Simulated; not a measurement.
## Electronic structure of C2H11NSi2 (SMILES NCC([SiH3])[SiH3]) in real space

```yaml
atoms:
  - { symbol: N, position_ang: [-0.1382, 1.9844, 0.9548] }
  - { symbol: C, position_ang: [0.6009, 0.7376, 1.0089] }
  - { symbol: C, position_ang: [0.3567, -0.0706, -0.2687] }
  - { symbol: Si, position_ang: [0.9589, -1.8538, -0.1480] }
  - { symbol: Si, position_ang: [-1.4855, 0.0328, -0.7300] }
  - { symbol: H, position_ang: [0.2718, 2.6223, 0.2749] }
  - { symbol: H, position_ang: [-0.1403, 2.4631, 1.8523] }
  - { symbol: H, position_ang: [0.2193, 0.1672, 1.8743] }
  - { symbol: H, position_ang: [1.6916, 0.8578, 1.1801] }
  - { symbol: H, position_ang: [0.9138, 0.3831, -1.1117] }
  - { symbol: H, position_ang: [0.9194, -2.5152, -1.4867] }
  - { symbol: H, position_ang: [0.0973, -2.6271, 0.8012] }
  - { symbol: H, position_ang: [2.3658, -1.9016, 0.3659] }
  - { symbol: H, position_ang: [-1.7865, -1.0830, -1.6893] }
  - { symbol: H, position_ang: [-1.8563, 1.3027, -1.4209] }
  - { symbol: H, position_ang: [-2.3340, -0.1768, 0.4809] }
```

These are results of RKS PBE0-D4/def2-SVP, not measurements.

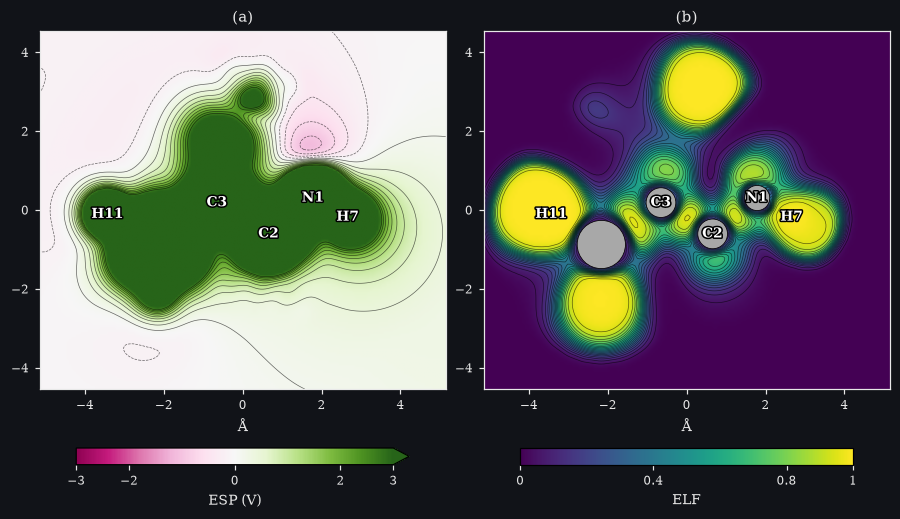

Figure 1. (a) molecular electrostatic potential; (b) electron localisation function on the plane of atoms N1, C2 and C3. Grey discs cover the atomic cores in the ELF map.

### Interpret the plot.

- The plane passes through N, C and H nuclei.
- C–N (1.45 Å): the ELF peaks at about 0.95 between the atoms: a shared electron pair.
- C–C (1.53 Å): the ELF peaks at about 0.95 between the atoms (a shared electron pair).
- N–H (1.02 Å): the ELF climbs to about 1 towards the hydrogen, as it does in any bond to H: an ordinary covalent bond to hydrogen.
- In this plane, outside the dense part of the molecule, the potential is most negative (−1.1 V) near N1.

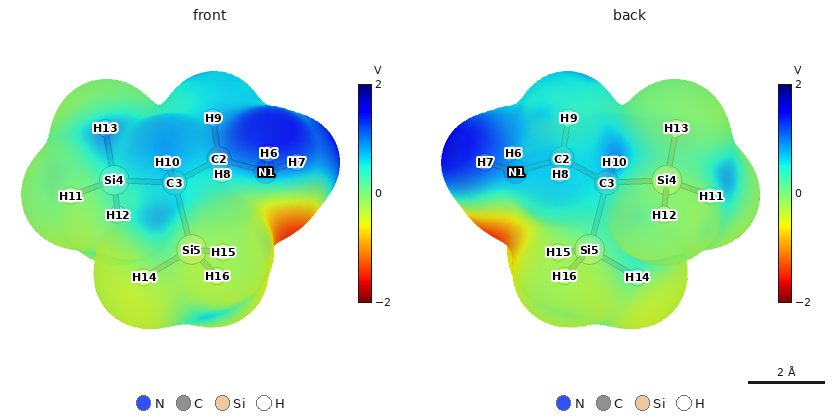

Figure 2. The molecular electrostatic potential painted on the density surface at 0.002 e/bohr³, seen from the front and from behind; red is negative and blue positive.

### Which sites attract a positive test charge, and which a negative one?

A positive charge is drawn to the negative regions and a negative charge to the positive ones. The most negative region (about −1.4 V) lies over N1, the most positive (about +1.6 V) over H6 and H7. N1 is a likely acceptor of a hydrogen bond.

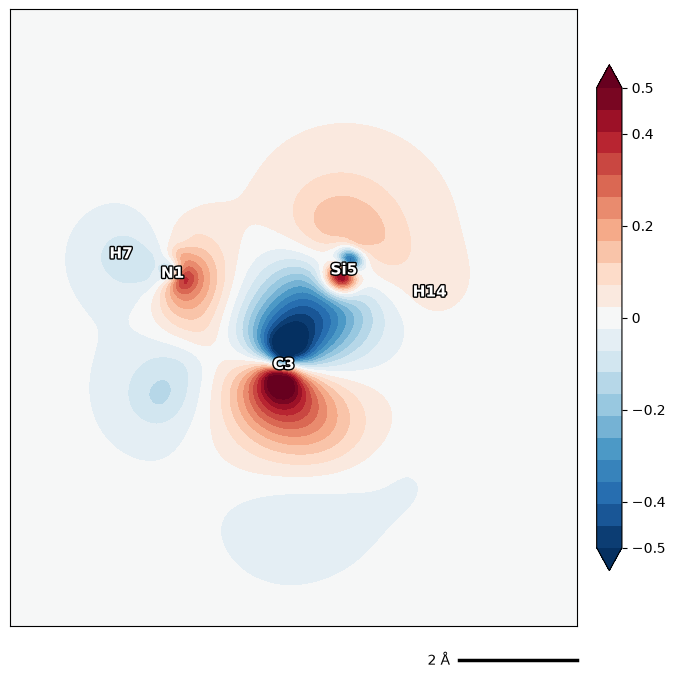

Figure 3. The HOMO−1 on the plane of atoms C3, Si5 and H14 (values in Å⁻³ᐟ²; the overall sign is arbitrary).

### What is the character of this orbital?

Its weight (Hirshfeld) is mainly on C3 (about 35 %), Si5 (about 20 %), Si4 (about 15 %), H13 (about 10 %) and H15 (about 5 %). Its energy is −8.36 eV.

Time and hardware: the PBE0-D4/def2-SVP relaxation behind this (16 atoms in its input) took 98 s (wall time) on 2 threads of Intel Xeon Platinum 8488C (Sapphire Rapids). The command was `dft run input.yaml --threads 2 --pin off --max-ram 3072MiB --backend cpu --events-out ev --progress --plain --runs-dir out`. The host was shared, and the program was a development build.
